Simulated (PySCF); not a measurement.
**GeIF₄−, cut into parts across a bond: interaction energy and core binding energies**

Aim: the interaction energy and core binding energies of `[F][Ge]([F])([F])[F]` with `[I-]`.

Computed with PySCF 2.14.0; each step states its level. No surroundings beyond the atoms listed, unless a continuum is named. Atoms count from 0, parts from 1.

## (1) The system as given

6 atoms, charge -1, multiplicity 1; geometry: GFN2-xTB, rigid scan. Parts: 1 = atoms 0–4, `[F][Ge]([F])([F])[F]`, charge 0; 2 = atom 5, `[I-]`, charge -1. In the given geometry Ge1 and I5 of different parts are bonded (2.52 Å), so values for the parts refer to these atom groups.

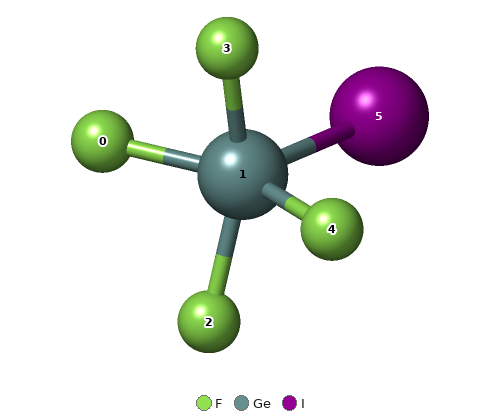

The starting geometry (fluorine green, germanium teal, iodine purple), atoms numbered.

## (2) Interaction energy: 2.52 Å

The job: settings as JSON, then the geometry in Å.

```
{"job": {"kind": "inter", "xc": "PBE0", "basis": "def2-SVPD", "disp": "d3bj"}, "charge": -1, "multiplicity": 1, "parts": [{"atoms": "0-4", "charge": 0, "multiplicity": 1}, {"atoms": "5-5", "charge": -1, "multiplicity": 1}]}
F     -1.797760    -0.214554    -0.517052
Ge    -0.256343     0.124908     0.358209
F     -0.120980     1.586493    -0.692745
F     -0.137037    -1.660958     0.595193
F      1.547382     0.129480     0.393595
I     -0.959832     1.022563     2.603923
```

With the program's defaults for keys left out, this is: PBE0-D3(BJ)/def2-SVPD interaction energy, counterpoise and uncorrected, gas phase.

Run with:

```bash
$ OMP_NUM_THREADS=1 python cluster_run.py task.json out
```

This one command runs all jobs of the session in turn.

Output:

```text
part 1, own basis, geometry of the cluster
coarse grid: 28616 points
cycle   1  E = -2474.9569209020  dE = -3.036e-01  |g| = 1.164e+00  |ddm| = 2.940e+00
cycle   2  E = -2474.2852101601  dE =  6.717e-01  |g| = 2.317e+00  |ddm| = 3.393e+00
cycle   3  E = -2475.2167293023  dE = -9.315e-01  |g| = 7.721e-02  |ddm| = 2.185e+00
cycle   4  E = -2475.2171563398  dE = -4.270e-04  |g| = 5.353e-02  |ddm| = 1.079e-01
cycle   5  E = -2475.2175277901  dE = -3.715e-04  |g| = 9.444e-03  |ddm| = 2.779e-02
cycle   6  E = -2475.2175358832  dE = -8.093e-06  |g| = 7.025e-03  |ddm| = 1.142e-02
cycle   7  E = -2475.2175446068  dE = -8.724e-06  |g| = 9.069e-04  |ddm| = 5.805e-03
final grid: 59456 points
cycle   8  E = -2475.2175058570  dE =  2.184e-07  |g| = 1.626e-03  |ddm| = 2.298e-03
cycle   9  E = -2475.2175042475  dE =  1.609e-06  |g| = 3.433e-03  |ddm| = 3.767e-03
cycle  10  E = -2475.2175063085  dE = -2.061e-06  |g| = 2.865e-04  |ddm| = 2.603e-03
cycle  11  E = -2475.2175063220  dE = -1.349e-08  |g| = 6.426e-05  |ddm| = 2.459e-04
cycle  12  E = -2475.2175063226  dE = -6.012e-10  |g| = 8.337e-06  |ddm| = 4.899e-05
converged SCF energy = -2475.2175063226

part 2, own basis, geometry of the cluster
coarse grid: 8032 points
cycle   1  E = -296.3372574841  dE = -2.998e+01  |g| = 2.879e+00  |ddm| = 8.341e+00
cycle   2  E = -294.9257558414  dE =  1.412e+00  |g| = 2.703e+00  |ddm| = 7.934e+00
cycle   3  E = -297.6191194704  dE = -2.693e+00  |g| = 6.809e-01  |ddm| = 5.356e+00
cycle   4  E = -297.8043206338  dE = -1.852e-01  |g| = 1.149e-01  |ddm| = 1.724e+00
cycle   5  E = -297.8073932697  dE = -3.073e-03  |g| = 2.764e-02  |ddm| = 1.466e-01
cycle   6  E = -297.8077160543  dE = -3.228e-04  |g| = 1.481e-03  |ddm| = 5.316e-02
cycle   7  E = -297.8077168536  dE = -7.993e-07  |g| = 6.756e-05  |ddm| = 2.790e-03
final grid: 14048 points
cycle   8  E = -297.8077167028  dE = -1.798e-09  |g| = 7.810e-05  |ddm| = 3.183e-04
cycle   9  E = -297.8077167030  dE = -2.519e-10  |g| = 7.594e-05  |ddm| = 2.715e-04
cycle  10  E = -297.8077167047  dE = -1.639e-09  |g| = 1.044e-06  |ddm| = 1.241e-04
cycle  11  E = -297.8077167047  dE = -9.663e-13  |g| = 3.193e-07  |ddm| = 3.141e-06
converged SCF energy = -297.8077167047

part 1, own basis, relaxed alone
coarse grid: 28616 points
cycle   1  E = -2475.1621683184  dE = -7.481e-02  |g| = 1.025e+00  |ddm| = 3.456e+00
cycle   2  E = -2474.9559277992  dE =  2.062e-01  |g| = 1.589e+00  |ddm| = 3.133e+00
cycle   3  E = -2475.3293044379  dE = -3.734e-01  |g| = 4.397e-02  |ddm| = 1.689e+00
cycle   4  E = -2475.3295563697  dE = -2.519e-04  |g| = 1.900e-02  |ddm| = 1.244e-01
cycle   5  E = -2475.3295946032  dE = -3.823e-05  |g| = 3.573e-03  |ddm| = 1.847e-02
cycle   6  E = -2475.3295961205  dE = -1.517e-06  |g| = 1.900e-04  |ddm| = 2.384e-03
final grid: 59456 points
cycle   7  E = -2475.3296208924  dE = -5.666e-08  |g| = 1.955e-04  |ddm| = 1.233e-03
cycle   8  E = -2475.3296208921  dE =  2.965e-10  |g| = 1.984e-04  |ddm| = 3.740e-04
cycle   9  E = -2475.3296208961  dE = -4.059e-09  |g| = 3.657e-05  |ddm| = 1.974e-04
cycle  10  E = -2475.3296208964  dE = -2.046e-10  |g| = 8.384e-06  |ddm| = 3.080e-05
converged SCF energy = -2475.3296208964

part 2, own basis, relaxed alone: E = -297.8077167047 (as before)

cluster
final grid: 73504 points
cycle   1  E = -2773.1259370514  dE = -1.094e-01  |g| = 3.905e-01  |ddm| = 2.623e+00
cycle   2  E = -2773.1075243441  dE =  1.841e-02  |g| = 4.862e-01  |ddm| = 1.500e+00
cycle   3  E = -2773.1852303634  dE = -7.771e-02  |g| = 3.853e-02  |ddm| = 7.566e-01
cycle   4  E = -2773.1855260008  dE = -2.956e-04  |g| = 1.535e-02  |ddm| = 5.049e-02
cycle   5  E = -2773.1855566670  dE = -3.067e-05  |g| = 4.292e-03  |ddm| = 1.448e-02
cycle   6  E = -2773.1855594051  dE = -2.738e-06  |g| = 2.054e-03  |ddm| = 4.722e-03
cycle   7  E = -2773.1855600378  dE = -6.326e-07  |g| = 1.690e-04  |ddm| = 2.274e-03
cycle   8  E = -2773.1855600419  dE = -4.110e-09  |g| = 1.343e-04  |ddm| = 3.224e-04
cycle   9  E = -2773.1855600448  dE = -2.925e-09  |g| = 3.609e-05  |ddm| = 1.238e-04
cycle  10  E = -2773.1855600450  dE = -2.233e-10  |g| = 3.551e-06  |ddm| = 3.620e-05
converged SCF energy = -2773.1855600450

part 1 in the basis of the cluster
final grid: 73504 points
cycle   1  E = -2475.2184634982  dE = -9.558e-04  |g| = 1.965e-03  |ddm| = 1.110e+00
cycle   2  E = -2475.2184646660  dE = -1.168e-06  |g| = 1.431e-03  |ddm| = 4.544e-02
cycle   3  E = -2475.2184648821  dE = -2.161e-07  |g| = 9.032e-04  |ddm| = 3.965e-03
cycle   4  E = -2475.2184650058  dE = -1.237e-07  |g| = 1.512e-04  |ddm| = 1.038e-03
cycle   5  E = -2475.2184650090  dE = -3.204e-09  |g| = 3.129e-05  |ddm| = 1.112e-04
cycle   6  E = -2475.2184650091  dE = -1.496e-10  |g| = 3.877e-06  |ddm| = 2.636e-05
converged SCF energy = -2475.2184650091

part 2 in the basis of the cluster
final grid: 73504 points
cycle   1  E = -297.8070637052  dE = -2.041e-04  |g| = 3.892e-03  |ddm| = 2.733e-01
cycle   2  E = -297.8070657033  dE = -1.998e-06  |g| = 3.863e-03  |ddm| = 2.105e-02
cycle   3  E = -297.8070703447  dE = -4.641e-06  |g| = 1.529e-04  |ddm| = 7.290e-03
cycle   4  E = -297.8070703548  dE = -1.005e-08  |g| = 4.923e-05  |ddm| = 9.913e-04
cycle   5  E = -297.8070703558  dE = -1.050e-09  |g| = 6.948e-06  |ddm| = 2.363e-04
cycle   6  E = -297.8070703559  dE = -2.007e-11  |g| = 1.170e-06  |ddm| = 1.585e-05
converged SCF energy = -297.8070703559

Interaction energy (kcal/mol)
  counterpoise     -102.101
  uncorrected      -102.834
  dispersion part    -1.684
  deformation        70.386
  binding           -31.715

Decomposition of the uncorrected value (kcal/mol)
  electrostatic    -107.291
  Pauli             112.212
  orbital          -106.071
  dispersion         -1.684

Charge of each part in the cluster: -0.400 -0.600
```

Wall time 44 s (1 thread of Arm Neoverse N1, shared host); peak memory 0.58 GiB.

Contacts at this geometry (a selection, picked against the atoms' radii; other short pairs can be missing):

| atoms | distance (Å) | kind (by distance and angle) | angle (°) |
| --- | --- | --- | --- |
| Ge1···I5 | 2.52 | bonding distance | – |

The decomposition goes in steps from the parts' own densities: electrostatics between them unchanged, then the rise on making their orbitals orthogonal (called Pauli here; it holds the exchange-correlation between the parts too, so it can be small or negative at long range), then orbital relaxation, then the dispersion term. Charges of the parts share the cluster's density out in proportion to the parts' own densities.

The SCF energies in the log hold no dispersion term; the tabulated energies do.

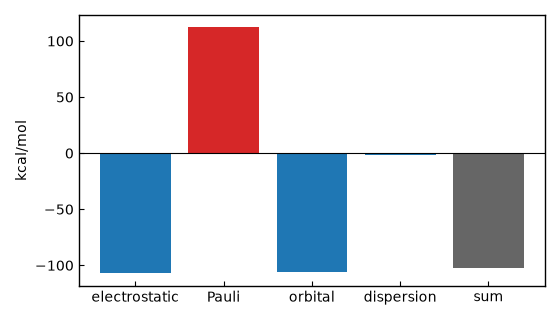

The terms of the uncorrected interaction energy.

The parts:

| part | SMILES | deformation (kcal/mol) | HOMO alone (eV) | charge in the cluster (e) |
| --- | --- | --- | --- | --- |
| 1 | [F][Ge]([F])([F])[F] | 70.39 | -12.93 | -0.400 |
| 2 | [I-] | 0.00 | -1.13 | -0.600 |

At this geometry Ge1 and I5 of different parts are bonded (2.52 Å), so this energy is mostly that of cutting a chemical bond between strained fragments, not an intermolecular interaction.

## (3) Core-electron binding energies: SCAN, X2C, 2.52 Å

The job: settings as JSON, then the geometry in Å.

```
{"job": {"kind": "xps", "holes": 2}, "charge": -1, "multiplicity": 1, "parts": [{"atoms": "0-4", "charge": 0, "multiplicity": 1}, {"atoms": "5-5", "charge": -1, "multiplicity": 1}]}
F     -1.797760    -0.214554    -0.517052
Ge    -0.256343     0.124908     0.358209
F     -0.120980     1.586493    -0.692745
F     -0.137037    -1.660958     0.595193
F      1.547382     0.129480     0.393595
I     -0.959832     1.022563     2.603923
```

Level: delta-SCF UKS SCAN, pcX-2 on the ionised atom, pcseg-1 elsewhere, spin-free X2C.

Output:

```text
ground state, core basis on atom 0 (F), 150 functions
  cycle   1  E = -9609.38525623  |g| = 1.16e+00
  cycle   2  E = -9608.70237037  |g| = 2.35e+00
  cycle   3  E = -9609.60240028  |g| = 1.53e-01
  cycle   4  E = -9609.60496311  |g| = 1.31e-01
  cycle   5  E = -9609.60733898  |g| = 3.18e-02
  cycle   6  E = -9609.60754335  |g| = 1.10e-02
  cycle   7  E = -9609.60755867  |g| = 5.83e-03
  cycle   8  E = -9609.60756599  |g| = 1.37e-03
  cycle   9  E = -9609.60756908  |g| = 3.47e-04
  E(ground) = -9609.21898632 Eh
hole in F 1s of atom 0
  cycle   1  E = -9583.46963279  |g| = 2.59e+00
  cycle   2  E = -9583.37493630  |g| = 2.17e+00
  cycle   3  E = -9584.30626906  |g| = 4.25e-01
  cycle   4  E = -9584.30595422  |g| = 4.16e-01
  cycle   5  E = -9584.38078124  |g| = 5.46e-02
  cycle   6  E = -9584.38092018  |g| = 4.73e-02
  cycle   7  E = -9584.38197788  |g| = 1.06e-02
  cycle   8  E = -9584.38200754  |g| = 4.64e-03
  cycle   9  E = -9584.38201840  |g| = 1.07e-03
  cycle  10  E = -9584.38201912  |g| = 2.25e-04
  E(ion) = -9584.00193210 Eh   <S^2> = 0.7574   hole on atom = 1.000   binding energy = 686.191 eV

== part 1 alone, relaxed ==
ground state, core basis on atom 0 (F), 114 functions
  cycle   1  E = -2493.52093756  |g| = 1.02e+00
  cycle   2  E = -2493.12109714  |g| = 1.91e+00
  cycle   3  E = -2493.69033344  |g| = 8.71e-02
  cycle   4  E = -2493.69033991  |g| = 9.09e-02
  cycle   5  E = -2493.69152932  |g| = 8.25e-03
  cycle   6  E = -2493.69153871  |g| = 2.00e-03
  cycle   7  E = -2493.69154007  |g| = 4.63e-04
  E(ground) = -2493.80373377 Eh
hole in F 1s of atom 0
  cycle   1  E = -2467.29341253  |g| = 2.58e+00
  cycle   2  E = -2467.21977218  |g| = 2.16e+00
  cycle   3  E = -2468.09300384  |g| = 5.33e-01
  cycle   4  E = -2468.10600310  |g| = 4.84e-01
  cycle   5  E = -2468.18380814  |g| = 2.15e-02
  cycle   6  E = -2468.18396311  |g| = 5.91e-03
  cycle   7  E = -2468.18397186  |g| = 3.12e-03
  cycle   8  E = -2468.18397394  |g| = 2.27e-03
  cycle   9  E = -2468.18397468  |g| = 2.10e-04
  E(ion) = -2468.30518209 Eh   <S^2> = 0.7569   hole on atom = 1.000   binding energy = 693.851 eV
```

Run time: 12 s. Hardware: 1 thread of Arm Neoverse N1, shared host; peak memory 0.33 GiB.

Atoms past Kr, which the light-atom basis doesn't hold, take an all-electron relativistic set.

The holes in one table. −ε is the ground-state orbital energy:

| hole | stands for | environment | ΔSCF (eV) | −ε (eV) | ⟨S²⟩ |
| --- | --- | --- | --- | --- | --- |
| F1s on F0 | F0, F2, F3, F4 | fluorine bonded to Ge | 686.19 | 660.8 | 0.757 |

Each hole run stands for the others of its class of like atoms.

## (4) Interaction energy: 2.65 Å

The job: settings as JSON, then the geometry in Å.

```
{"job": {"kind": "inter", "xc": "PBE0", "basis": "def2-SVPD", "disp": "d3bj"}, "charge": -1, "multiplicity": 1, "parts": [{"atoms": "0-4", "charge": 0, "multiplicity": 1}, {"atoms": "5-5", "charge": -1, "multiplicity": 1}]}
F     -1.797760    -0.214554    -0.517052
Ge    -0.256343     0.124908     0.358209
F     -0.120980     1.586493    -0.692745
F     -0.137037    -1.660958     0.595193
F      1.547382     0.129480     0.393595
I     -0.995007     1.067446     2.716208
```

Level: PBE0-D3(BJ)/def2-SVPD interaction energy, counterpoise and uncorrected, gas phase.

Output:

```text
part 1, own basis, geometry of the cluster: E = -2475.2175063226 (as before)

part 2, own basis, geometry of the cluster: E = -297.8077167047 (as before)

part 1, own basis, relaxed alone: E = -2475.3296208964 (as before)

part 2, own basis, relaxed alone: E = -297.8077167047 (as before)

cluster
final grid: 73504 points
cycle   1  E = -2773.1278140306  dE = -9.123e-02  |g| = 3.741e-01  |ddm| = 2.325e+00
cycle   2  E = -2773.1060146320  dE =  2.180e-02  |g| = 4.817e-01  |ddm| = 1.388e+00
cycle   3  E = -2773.1833467223  dE = -7.733e-02  |g| = 3.739e-02  |ddm| = 7.100e-01
cycle   4  E = -2773.1836786059  dE = -3.319e-04  |g| = 1.749e-02  |ddm| = 5.545e-02
cycle   5  E = -2773.1837247136  dE = -4.611e-05  |g| = 7.143e-03  |ddm| = 1.891e-02
cycle   6  E = -2773.1837327324  dE = -8.019e-06  |g| = 1.708e-03  |ddm| = 6.765e-03
cycle   7  E = -2773.1837331499  dE = -4.175e-07  |g| = 1.883e-04  |ddm| = 2.277e-03
cycle   8  E = -2773.1837331524  dE = -2.448e-09  |g| = 1.926e-04  |ddm| = 3.475e-04
cycle   9  E = -2773.1837331586  dE = -6.287e-09  |g| = 2.635e-05  |ddm| = 1.566e-04
cycle  10  E = -2773.1837331588  dE = -1.087e-10  |g| = 3.493e-06  |ddm| = 3.194e-05
converged SCF energy = -2773.1837331588

part 1 in the basis of the cluster
final grid: 73504 points
cycle   1  E = -2475.2183583529  dE = -8.498e-04  |g| = 1.813e-03  |ddm| = 9.488e-01
cycle   2  E = -2475.2183593307  dE = -9.778e-07  |g| = 1.388e-03  |ddm| = 3.791e-02
cycle   3  E = -2475.2183595463  dE = -2.156e-07  |g| = 8.075e-04  |ddm| = 3.453e-03
cycle   4  E = -2475.2183596444  dE = -9.812e-08  |g| = 1.461e-04  |ddm| = 9.170e-04
cycle   5  E = -2475.2183596473  dE = -2.921e-09  |g| = 2.863e-05  |ddm| = 1.030e-04
cycle   6  E = -2475.2183596474  dE = -1.273e-10  |g| = 3.102e-06  |ddm| = 2.513e-05
converged SCF energy = -2475.2183596474

part 2 in the basis of the cluster
final grid: 73504 points
cycle   1  E = -297.8070478549  dE = -1.865e-04  |g| = 3.889e-03  |ddm| = 2.469e-01
cycle   2  E = -297.8070497747  dE = -1.920e-06  |g| = 3.888e-03  |ddm| = 2.140e-02
cycle   3  E = -297.8070544563  dE = -4.682e-06  |g| = 1.471e-04  |ddm| = 7.148e-03
cycle   4  E = -297.8070544671  dE = -1.080e-08  |g| = 4.663e-05  |ddm| = 9.984e-04
cycle   5  E = -297.8070544680  dE = -9.529e-10  |g| = 6.064e-06  |ddm| = 2.367e-04
converged SCF energy = -297.8070544680

Interaction energy (kcal/mol)
  counterpoise     -100.971
  uncorrected      -101.626
  dispersion part    -1.624
  deformation        70.386
  binding           -30.585

Decomposition of the uncorrected value (kcal/mol)
  electrostatic     -89.211
  Pauli              81.548
  orbital           -92.340
  dispersion         -1.624

Charge of each part in the cluster: -0.399 -0.601
```

It took 31 s on 1 thread of Arm Neoverse N1, shared host; peak memory 0.59 GiB.

In short: -101.0 kcal/mol with counterpoise, basis-set superposition error 0.66.

At this geometry Ge1 and I5 of different parts are bonded (2.64 Å), so this energy is mostly that of cutting a chemical bond between strained fragments, not an intermolecular interaction.

## (5) Core-electron binding energies: SCAN, X2C, 2.65 Å

The job: settings as JSON, then the geometry in Å.

```
{"job": {"kind": "xps", "holes": 2}, "charge": -1, "multiplicity": 1, "parts": [{"atoms": "0-4", "charge": 0, "multiplicity": 1}, {"atoms": "5-5", "charge": -1, "multiplicity": 1}]}
F     -1.797760    -0.214554    -0.517052
Ge    -0.256343     0.124908     0.358209
F     -0.120980     1.586493    -0.692745
F     -0.137037    -1.660958     0.595193
F      1.547382     0.129480     0.393595
I     -0.995007     1.067446     2.716208
```

Level: delta-SCF UKS SCAN, pcX-2 on the ionised atom, pcseg-1 elsewhere, spin-free X2C.

Output:

```text
ground state, core basis on atom 0 (F), 150 functions
  cycle   1  E = -9609.38315031  |g| = 1.16e+00
  cycle   2  E = -9608.67574411  |g| = 2.38e+00
  cycle   3  E = -9609.59955954  |g| = 1.67e-01
  cycle   4  E = -9609.60301191  |g| = 1.38e-01
  cycle   5  E = -9609.60574309  |g| = 3.48e-02
  cycle   6  E = -9609.60597079  |g| = 1.34e-02
  cycle   7  E = -9609.60600919  |g| = 5.69e-03
  cycle   8  E = -9609.60600460  |g| = 1.85e-03
  cycle   9  E = -9609.60601031  |g| = 4.04e-04
  E(ground) = -9609.21769469 Eh
hole in F 1s of atom 0
  cycle   1  E = -9583.46254308  |g| = 2.59e+00
  cycle   2  E = -9583.34075761  |g| = 2.17e+00
  cycle   3  E = -9584.28590595  |g| = 4.33e-01
  cycle   4  E = -9584.28388573  |g| = 4.14e-01
  cycle   5  E = -9584.37662246  |g| = 2.96e-02
  cycle   6  E = -9584.37657677  |g| = 3.09e-02
  cycle   7  E = -9584.37694965  |g| = 9.73e-03
  cycle   8  E = -9584.37699093  |g| = 2.94e-03
  cycle   9  E = -9584.37698957  |g| = 1.90e-03
  cycle  10  E = -9584.37699186  |g| = 2.90e-04
  E(ion) = -9583.99718062 Eh   <S^2> = 0.7575   hole on atom = 1.000   binding energy = 686.285 eV
```

Wall time 8 s (1 thread of Arm Neoverse N1, shared host); peak memory 0.33 GiB.

Atoms past Kr, which the light-atom basis doesn't hold, take an all-electron relativistic set.

Binding energies by hole, beside the orbital energy of the ground state; the difference holds orbital relaxation and, for a density functional, its self-interaction error:

| hole | stands for | environment | ΔSCF (eV) | −ε (eV) | ⟨S²⟩ |
| --- | --- | --- | --- | --- | --- |
| F1s on F0 | F0, F2, F3, F4 | fluorine bonded to Ge | 686.29 | 661.0 | 0.757 |

Each hole run stands for the others of its class of like atoms.

## (6) Counterpoise and decomposition: 2.77 Å

The job: settings as JSON, then the geometry in Å.

```
{"job": {"kind": "inter", "xc": "PBE0", "basis": "def2-SVPD", "disp": "d3bj"}, "charge": -1, "multiplicity": 1, "parts": [{"atoms": "0-4", "charge": 0, "multiplicity": 1}, {"atoms": "5-5", "charge": -1, "multiplicity": 1}]}
F     -1.797760    -0.214554    -0.517052
Ge    -0.256343     0.124908     0.358209
F     -0.120980     1.586493    -0.692745
F     -0.137037    -1.660958     0.595193
F      1.547382     0.129480     0.393595
I     -1.030181     1.112329     2.828494
```

Method: PBE0-D3(BJ)/def2-SVPD interaction energy, counterpoise and uncorrected, gas phase.

Output:

```text
part 1, own basis, geometry of the cluster: E = -2475.2175063226 (as before)

part 2, own basis, geometry of the cluster: E = -297.8077167047 (as before)

part 1, own basis, relaxed alone: E = -2475.3296208964 (as before)

part 2, own basis, relaxed alone: E = -297.8077167047 (as before)

cluster
final grid: 73504 points
cycle   1  E = -2773.1239632793  dE = -7.433e-02  |g| = 3.646e-01  |ddm| = 2.099e+00
cycle   2  E = -2773.0978594231  dE =  2.610e-02  |g| = 4.869e-01  |ddm| = 1.332e+00
cycle   3  E = -2773.1775747161  dE = -7.972e-02  |g| = 3.814e-02  |ddm| = 6.922e-01
cycle   4  E = -2773.1779832023  dE = -4.085e-04  |g| = 2.031e-02  |ddm| = 6.581e-02
cycle   5  E = -2773.1780538640  dE = -7.066e-05  |g| = 7.998e-03  |ddm| = 2.305e-02
cycle   6  E = -2773.1780635522  dE = -9.688e-06  |g| = 1.677e-03  |ddm| = 7.302e-03
cycle   7  E = -2773.1780639698  dE = -4.177e-07  |g| = 2.312e-04  |ddm| = 2.286e-03
cycle   8  E = -2773.1780639727  dE = -2.889e-09  |g| = 2.343e-04  |ddm| = 3.760e-04
cycle   9  E = -2773.1780639821  dE = -9.433e-09  |g| = 2.030e-05  |ddm| = 1.845e-04
cycle  10  E = -2773.1780639822  dE = -8.413e-11  |g| = 3.617e-06  |ddm| = 2.641e-05
converged SCF energy = -2773.1780639822

part 1 in the basis of the cluster
final grid: 73504 points
cycle   1  E = -2475.2182703544  dE = -7.601e-04  |g| = 1.644e-03  |ddm| = 8.168e-01
cycle   2  E = -2475.2182711687  dE = -8.143e-07  |g| = 1.298e-03  |ddm| = 3.185e-02
cycle   3  E = -2475.2182713640  dE = -1.952e-07  |g| = 7.243e-04  |ddm| = 2.979e-03
cycle   4  E = -2475.2182714431  dE = -7.910e-08  |g| = 1.309e-04  |ddm| = 7.965e-04
cycle   5  E = -2475.2182714454  dE = -2.311e-09  |g| = 2.526e-05  |ddm| = 9.219e-05
cycle   6  E = -2475.2182714455  dE = -1.182e-10  |g| = 1.646e-06  |ddm| = 2.231e-05
converged SCF energy = -2475.2182714455

part 2 in the basis of the cluster
final grid: 73504 points
cycle   1  E = -297.8070348300  dE = -1.711e-04  |g| = 3.902e-03  |ddm| = 2.333e-01
cycle   2  E = -297.8070366924  dE = -1.862e-06  |g| = 3.914e-03  |ddm| = 2.143e-02
cycle   3  E = -297.8070414164  dE = -4.724e-06  |g| = 1.427e-04  |ddm| = 7.068e-03
cycle   4  E = -297.8070414275  dE = -1.107e-08  |g| = 4.534e-05  |ddm| = 9.834e-04
cycle   5  E = -297.8070414284  dE = -9.047e-10  |g| = 5.266e-06  |ddm| = 2.302e-04
converged SCF energy = -297.8070414284

Interaction energy (kcal/mol)
  counterpoise      -97.413
  uncorrected       -98.002
  dispersion part    -1.560
  deformation        70.386
  binding           -27.027

Decomposition of the uncorrected value (kcal/mol)
  electrostatic     -75.063
  Pauli              59.211
  orbital           -80.590
  dispersion         -1.560

Charge of each part in the cluster: -0.397 -0.603
```

It took 30 s on 1 thread of Arm Neoverse N1, shared host; peak memory 0.58 GiB.

Counterpoise interaction energy: -97.41 kcal/mol.

At this geometry Ge1 and I5 of different parts are bonded (2.77 Å), so this energy is mostly that of cutting a chemical bond between strained fragments, not an intermolecular interaction.

(Continued in part 2 of 4.)
